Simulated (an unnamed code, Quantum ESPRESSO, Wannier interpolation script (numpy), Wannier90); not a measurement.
**Turning the moments of free-standing triangular Fe monolayer, spacing 3.024 A**

The moments of free-standing triangular Fe monolayer, spacing 3.024 A are set along different axes. Does the Hall vector follow them, and does its size change?

Main program and level: unnamed code; PBEsol, plane waves, spinors with spin–orbit coupling; Wannier interpolation.

## 1. Set-up

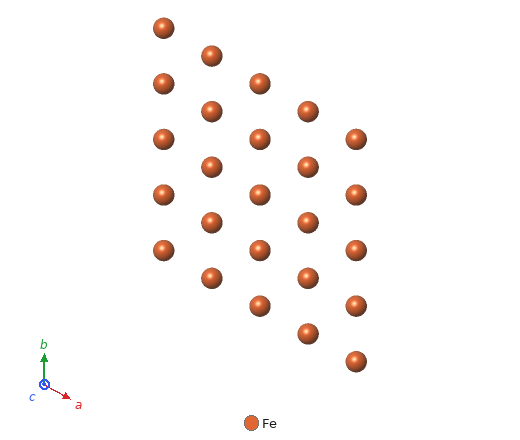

The starting structure, seen from above (iron orange). 4×4×1 cells are drawn. Some periodic images of atoms are drawn too.

The cell holds 1 atom: 1 Fe. Its edges and angles: a = 3.024 Å, b = 3.024 Å, c = 14.000 Å, α = 90.0°, β = 90.0°, γ = 120.0°. model lattice. Vacuum lies along c.

 

## 2. Self-consistent run, the unnamed code

Anomalous and spin Hall currents need spin–orbit coupling here, so the states are spinors from the start. The run fixes the density and the energy scale for the windows of the Wannier step. With the coupling on, the direction of the moments lowers the symmetry and decides which components may be finite. A path through the zone is solved too, as a test for the model.

Starting order: parallel moments, majority spin along (0.00, 0.00, 1.00).

Input file input.yaml:

```yaml
crystal:
  lattice:
    - [3.024, 0.0, 0.0]
    - [-1.512, 2.618861, 0.0]
    - [0.0, 0.0, 14.0]
  atoms:
    - { symbol: Fe, position: [0.0, 0.0, 0.5], spin: 2.8, spin_axis: [0.0, 0.0, 1.0] }
kpoints:
  mp_grid: { grid: [8, 8, 1] }
  band_path:
    path:
      - [0.0, 0.0, 0.0]
      - [0.4999999872, 1.71e-08, 0.0]
      - [0.3333333248, 0.333333359, 0.0]
      - [0.0, 0.0, 0.0]
    npoints: 15
scf:
  occupations: { method: fermi_dirac, width: 0.05 }
  n_extra_bands: 12
  max_iter: 120
hamiltonian:
  xc: pbesol
  pseudopotentials: { kind: nc_fr }
magnetization:
  noncollinear: true
  spin_orbit: true
basis:
  ecutwfc: 980.0
output:
  write_bands: true
  eigenvalues: true
checkpoint:
  write: ck
```

Run with:

```sh
$ dft run input.yaml --threads 2 --pin off --max-ram 6144MiB --backend cpu --events-out ev --progress --plain --runs-dir out
```

Numbers of over 12 decimals in the logs are rounded to 6 here.

Log:

```text
Warning: basis.ecutwfc = 980 eV is below the records' recommended 1224.512381 eV, and the density's cutoff is lower with it unless basis.ecutrho_ratio is high enough to keep the records' density cutoff: compare with a run at a higher cutoff
scf.n_extra_bands = 12 over 16 filled bands (N_el = 16.0): the run solves 28 bands
Engine: dft, aarch64-unknown-linux-gnu
Pseudopotentials: kind: nc_fr
[...]
k-point 0: bands = [... 12 lower, -4.0700, -3.8919, -3.8269, -1.3516, -1.2231, -1.1141, -1.0371, -0.8465, ... 8 higher]
  k-point 1: bands = [... 12 lower, -4.0315, -4.0012, -3.8737, -1.3111, -1.3080, -1.2407, -1.0159, -0.7302, ... 8 higher]
  k-point 2: bands = [... 12 lower, -3.9953, -3.9256, -3.7274, -1.6699, -1.5298, -0.9970, -0.7997, -0.6511, ... 8 higher]
  k-point 9: bands = [... 12 lower, -3.9499, -2.0046, -1.6925, -1.5320, -1.3181, -0.6149, 1.2582, 1.7188, ... 8 higher]
[key lines of the parts left out:]
SCF converged after 11 iterations
Magnetization: |M| = 3.1543 μB,  M = (-0.0000, -0.0000, +3.1543) μB
Free energy (F): -3403.746077 eV
Fermi energy:    -1.447586 eV
```

Run time: 42 s. Hardware: 2 threads of Arm Neoverse V2, shared host; peak memory 0.82 GiB; 83 s of CPU time.

This step gave:

```
Fermi energy  : -1.448 eV
magnetization : 3.154 μB
```

The run ends ferromagnetic, in the typed pattern.

The cutoff lies under the one recommended for these potentials, to save time; total energies need not be converged at it.

## 3. Wannier functions

Hall sums need up to millions of k-points, far too many to solve directly. Wannier functions carry the Hamiltonian from a coarse mesh to any point. States in the frozen window are kept exactly on the mesh, and the wide outer window gives the s and p orbitals states to project on.

Trial orbitals: Fe 4s, Fe 4p and Fe 3d (18 spinor functions). The windows are counted from the Fermi energy of the run before: outer to 38.0 eV above it, frozen to 3.0 eV.

input.yaml, the sections that differ from step 2:

```yaml
kpoints:
  mp_grid: { grid: [8, 8, 1] }
checkpoint:
  read: ck
  post_process_only: true
output:
  wannier:
    kmesh: [5, 5, 1]
    projections:
      - { species: Fe, l: s, shell: 4 }
      - { species: Fe, l: p, shell: 4 }
      - { species: Fe, l: d, shell: 3 }
    seedname: w
    disentanglement:
      window: [-6.4, 36.55]
      frozen_window: [-6.4, 1.55]
      conv_tol: 1.0e-07
      mix: 1.0
    minimise: true
    conv_tol: 1.0e-05
    max_iter: 1500
    write_tb: true
    ahc: { kmesh: [20, 20, 1], sigma_tolerance_s_per_cm: 10.0 }
# crystal, scf, hamiltonian, magnetization, basis: as in step 2
```

Log:

```text
[...]
Fe: the file doesn't list 4p, so it is added from the neutral free atom
[...]
Crystal: 1 atoms, lattice volume = 110.872 Å³
Basis set: ecut = 980 eV, 7745 PW (Γ)
Bands: 28, of which v1, the nominal top of the filled ones, is band 16 counted from 1 (15 counted from 0)
Symmetry: 12 space group operations + 12 with time reversal
[...]
k-points: 10 of 64 (time reversal used)
[...]
Wannier search: line search 1 of at most 1500: gauge-dependent spread (as the search counts it) 9.1557366 Å², largest recent change 2.3e0 Å² and fall left 3.4e-2 Å² against conv_tol 1.0e-5 Å², 0 stops escaped
WARN: <dir> by an estimate from the overlaps, the levels of the selected subspace lie 0.046 eV from the frozen bands on average, midway between mesh points. Up to 0.02 eV counts as a good interpolation. More projections, another frozen window or a finer output.wannier.kmesh can bring them closer
[key lines of the parts left out:]
Magnetization: |M| = 3.1543 μB,  M = (-0.0000, +0.0000, +3.1543) μB
Free energy (F): -3403.746077 eV
Fermi energy:    -1.447586 eV
```

It took 4.7 min on 2 threads; peak memory 2 GiB.

This step gave:

```yaml
gauge_invariant_spread: 14.78 Å²
total_spread: 19.11 Å²
line_searches_of_the_spread: 75
subspace_iterations: 39
mean_miss_of_frozen_states_between_mesh_points: 0.04588 eV
```

## 4. Berry-phase sums

Now the model is summed over the zone. Several meshes show the convergence; the finer ones use the symmetry of the state to skip equivalent points.

A script picks the subspace from the projections, lowers the spread by a short descent, and takes spin and orbital operators from the orthonormalised projections. Pairs of states closer than 0.02 eV are damped in the spin and orbital sums (the key broadening serves the optics alone). Meshes are rounded to multiples of the Wannier mesh, and the results are averaged over the point group, which imposes its zeros and equalities. The tops of the windows are set anew from the energies on the Wannier mesh. The key l_leaves_out drops the listed p shells from the orbital operator. The cell holds 14.0 Å along the normal, vacuum included. Logs give S/cm of that cell; tables and results give the sheet's conductance, and components with a current or field along the normal have no meaning. The axis is that of the majority spin, which the programs print as a positive magnetization.

Input file berry.in:

```
seed = w
model = projections
fermi_energy = -1.44759
temperature = 300
threads = 2
electrons = 8
moments = -0.000 -0.000 2.982
meshes = 60 60 1  135 135 1  200 200 1
reduce_mesh = true
outer_window = -6.4 35.88
frozen_window = -6.4 1.55
subspace_iterations = 15
spread_steps = 150
start = atomic
l_leaves_out = 2  # p shells of the metals
broadening = 0.05
plane = -0.5 -0.5 -0.0  1 0 0  0 1 0
plane_points = 61
node_window = 0.2
node_mesh = 14
tight_binding_limit = true
bands_file = bands.tsv
path = 0 0 0  0.49999999 1.71e-08 0  0.33333332 0.33333336 0  0 0 0
check_window = 1.5
```

Run with:

```sh
$ python berry.py berry.in
```

Log:

```text
Wannier interpolation of Berry-phase quantities

 bands 152, functions 18, k-points 25 (5 5 1), neighbours 8
 states in the outer window: 113 to 143; frozen: 12 to 14
 subspace: Omega_I = 14.1004 A^2 after 15 iterations; least singular value of the projections 1.74e-01; spread descent 45 steps; share on the trial orbitals 0.9630
 total spread 23.0408 A^2
   n      centre (A)                     spread (A^2)
   1    0.0000    0.0000    6.9994     2.0851
   2    0.0000    0.0000    6.9991     1.9890
   3    0.0000    0.0000    7.0007     2.8007
   4    0.0000    0.0000    7.0011     2.9685
   5    0.0000    0.0000    7.0000     1.8958
   6    0.0000    0.0000    7.0000     1.8404
[...]
sums are averaged over 24 operations of the point group (12 with time reversal)
 Fermi level of the model for 8 electrons at 300 K: -1.5114 eV (-64 meV from the typed one)

 bands on the path within 1.5 eV of the Fermi level: miss against the run's own, r.m.s. 48.1 meV, largest 326 meV (539 levels)
 model ready after 4 s

 anomalous Hall conductivity at the Fermi level (S/cm)
   mesh            T = 0: yz          zx          xy    |  T: yz          zx          xy       seconds   points summed
   60   60    1          0.0         0.0      -291.1  |         0.0         0.0      -223.3       1.1      3600
  135  135    1          0.0         0.0      -298.0  |         0.0         0.0      -222.8       0.6      1875
  200  200    1          0.0         0.0      -297.9  |         0.0         0.0      -224.2       1.1      3850
 mesh 60 60 1: spin Hall z:xy x:yz y:zx    -101.2      -0.3       4.8; orbital     558.5    -198.9      19.0; Nernst   0.000   0.000  -0.392
 mesh 135 135 1: spin Hall z:xy x:yz y:zx    -100.7      -0.3       4.9; orbital     558.4    -199.0      19.1; Nernst   0.000   0.000  -0.385
 mesh 200 200 1: spin Hall z:xy x:yz y:zx    -101.4      -0.3       4.9; orbital     558.5    -199.1      19.0; Nernst   0.000   0.000  -0.390
 without the off-diagonal position elements, mesh 135 135 1, at T:         0.0         0.0      -219.9
 largest part removed by the averaging on the shifted mesh 60 60 1 (noise of model and mesh): ahc 0, shc 0, ohc 0

 at the Fermi level, T = 300 K: states below 8.000, density of states 2.312 /eV a cell
 anomalous Nernst conductivity yz zx xy (A/(m K)):     0.000     0.000    -0.390
 plasma energies xx yy zz (eV):    3.403    3.403    0.000
 spin moment of the model (muB):    0.000    0.000    3.305
 orbital moment about the atoms (muB):   0.0000   0.0000   0.1382
 spin Hall conductivity ((hbar/e) S/cm); rows current, columns field
   x         0.0        0.0        0.0
             0.0        0.0       -0.3
             0.0       -4.9        0.0
   y         0.0        0.0        0.3
             0.0        0.0        0.0
             4.9        0.0        0.0
   z         0.0     -101.4        0.0
           101.4        0.0        0.0
             0.0        0.0        0.0
 orbital (atom-centred) Hall conductivity ((hbar/e) S/cm); rows current, columns field
   x         0.0        0.0        0.0
             0.0        0.0     -199.1
             0.0      -19.0        0.0
   y         0.0        0.0      199.1
             0.0        0.0        0.0
            19.0        0.0        0.0
   z         0.0      558.5        0.0
          -558.5        0.0        0.0
             0.0        0.0        0.0
[...]
curvature map on 61 x 61 points: largest |Omega| x y z (A^2)        0.0        0.0      836.7

 touching points of neighbouring bands within 0.2 eV: 7 found (0 s; the search isn't exhaustive)
    k (fractional)              lower band  E-EF (eV)  Chern number
  -0.1270   0.1569   0.0000        8       0.182 line or unresolved
   0.1559  -0.1293   0.0000        8       0.181 line or unresolved
   0.0748   0.0893   0.0000        8       0.193 line or unresolved
  -0.4127  -0.2749   0.0000        7      -0.168 line or unresolved
  -0.2763  -0.4100   0.0000        7      -0.165 line or unresolved
   0.3770   0.2878   0.0000        7      -0.125 line or unresolved
   0.2853   0.3887   0.0000        7      -0.137 line or unresolved

 done after 8 s
```

The job ended after 8.6 s (2 threads; peak memory 0.39 GiB; 12 s of CPU time).

Counting electrons on the dense mesh moves the Fermi energy by -64 meV from the typed one; the mesh and smearing of the self-consistent run and the miss of the model all enter. All sums of the script use the moved value.

The model follows the run's bands within 1.5 eV of the Fermi energy to 48 meV r.m.s. and 326 meV at worst, inside the 50 and 400 meV that were set as limits.

On the meshes from coarse to fine the Hall conductance at 300 K reads -0.807, -0.805 and -0.810 e²/h. The last step changes it by under 1 %, so at the Fermi energy the sum has settled for this model.

On the meshes from coarse to fine the spin Hall component z:xy at 300 K reads -0.366, -0.364 and -0.366 (hbar/e) e²/h. The last step changes it by under 1 %, so at the Fermi energy the sum has settled for this model.

T = 300 K, mesh [200, 200, 1]. The anomalous Hall conductivity, xy by shift of the Fermi energy, zero at the neutral filling:

```csv
shift of the Fermi energy (eV),"anomalous Hall conductivity, xy (e²/h)"
-1.4,-0.117
-1.2,-0.106
-1.0,-0.119
-0.8,-0.163
-0.6,-0.300
-0.4,-1.09
-0.2,0.01
0.0,-0.810
0.2,-0.724
0.4,-0.966
0.6,-0.0680
0.8,0.238
1.0,0.114
1.2,-0.0140
1.4,-0.0410
```

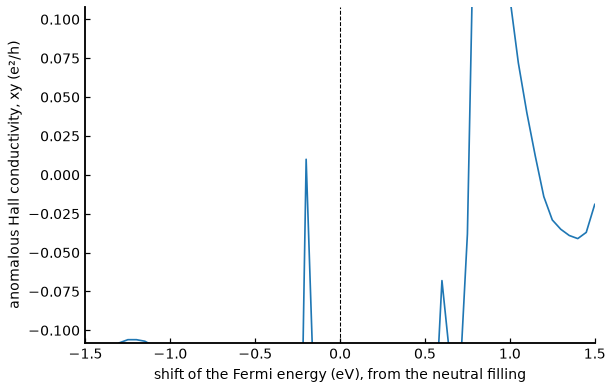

Anomalous Hall conductivity, xy against shift of the Fermi energy.

T = 300 K, mesh [200, 200, 1]. Spin Hall conductivity, z:xy against shift of the Fermi energy, zero at the neutral filling:

```csv
shift of the Fermi energy (eV),"spin Hall conductivity, z:xy ((hbar/e) e²/h)"
-1.4,0.0350
-1.2,0.0140
-1.0,-0.009
-0.8,-0.042
-0.6,-0.120
-0.4,-0.747
-0.2,0.037
0.0,-0.366
0.2,-0.275
0.4,-0.42
0.6,-0.128
0.8,0.141
1.0,0.065
1.2,-0.00300
1.4,-0.0180
```

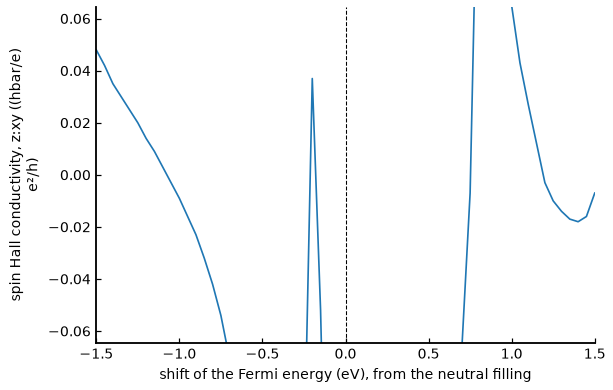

Spin Hall conductivity, z:xy, plotted against shift of the Fermi energy.

## 5. The state with spin–orbit coupling, the unnamed code

The moments are set along another axis, and the chain is run anew.

Starting order: parallel moments, majority spin along (1.00, 0.00, 0.00).

input.yaml, the sections that differ from step 3:

```yaml
crystal:
  lattice:
    - [3.024, 0.0, 0.0]
    - [-1.512, 2.618861, 0.0]
    - [0.0, 0.0, 14.0]
  atoms:
    - { symbol: Fe, position: [0.0, 0.0, 0.5], spin: 2.8, spin_axis: [1.0, 0.0, 0.0] }
kpoints:
  mp_grid: { grid: [8, 8, 1] }
  band_path:
    path:
      - [0.0, 0.0, 0.0]
      - [0.4999999872, 1.71e-08, 0.0]
      - [0.3333333248, 0.333333359, 0.0]
      - [0.0, 0.0, 0.0]
    npoints: 15
output:
  write_bands: true
  eigenvalues: true
checkpoint:
  write: ck
# scf, hamiltonian, magnetization, basis: as in step 3
```

Run with:

```sh
$ dft run input.yaml --threads 2 --pin off --max-ram 6144MiB --backend cpu --events-out ev --progress --plain --runs-dir out
```

Log:

```text
[...]
Crystal: 1 atoms, lattice volume = 110.872 Å³
Basis set: ecut = 980 eV, 7745 PW (Γ)
Bands: 28, of which v1, the nominal top of the filled ones, is band 16 counted from 1 (15 counted from 0)
Symmetry: 4 space group operations + 4 with time reversal
[...]
k-points: 21 of 64
Projection manifold: j_resolved (fully-relativistic pseudo-atomic orbitals)
[...]
k-point 0: bands = [... 12 lower, -4.1401, -3.8588, -3.8526, -1.3581, -1.1727, -1.1726, -1.0375, -0.8476, ... 8 higher]
  k-point 1: bands = [... 12 lower, -4.0335, -4.0161, -3.8768, -1.3297, -1.3016, -1.2238, -1.0320, -0.7302, ... 8 higher]
  k-point 2: bands = [... 12 lower, -3.9923, -3.9361, -3.7382, -1.6744, -1.5269, -0.9976, -0.8082, -0.6512, ... 8 higher]
  k-point 20: bands = [... 12 lower, -3.9728, -2.1921, -1.8680, -1.7581, -1.1664, -1.0411, -0.6814, 0.6267, ... 8 higher]
[key lines of the parts left out:]
SCF converged after 11 iterations
Magnetization: |M| = 3.1548 μB,  M = (+3.1548, -0.0000, +0.0000) μB
Free energy (F): -3403.745417 eV
Fermi energy:    -1.448323 eV
```

Elapsed: 57 s, on 2 threads; peak memory 0.89 GiB; 1.9 min of CPU time.

Numbers from this step:

```yaml
fermi_energy: -1.448 eV
magnetization: 3.155 μB
```

The run ends ferromagnetic, in the typed pattern.

[end of part 1 of 2]

[Logs and program files are shortened in this print: banners, set-up blocks, solver, clock and traceback lines can be left out without a mark of their own.]

[Logs are printed without paths, hosts, clocks, repeated set-up lines and the standing remarks that a program may print on its own settings, such as how far it seeks lower states.]

[Hosts, paths, dates, database ids (printed as entryN), source tags and the programs' standing remarks are cut or masked in the printed files.]

[Where a cell is said to come from a database of computed structures, the database is the Materials Project.]

[Lattice constants of own cells that a recipe calls measured were typed without a cited source.]

[This study's Quantum ESPRESSO runs used version 7.5.]
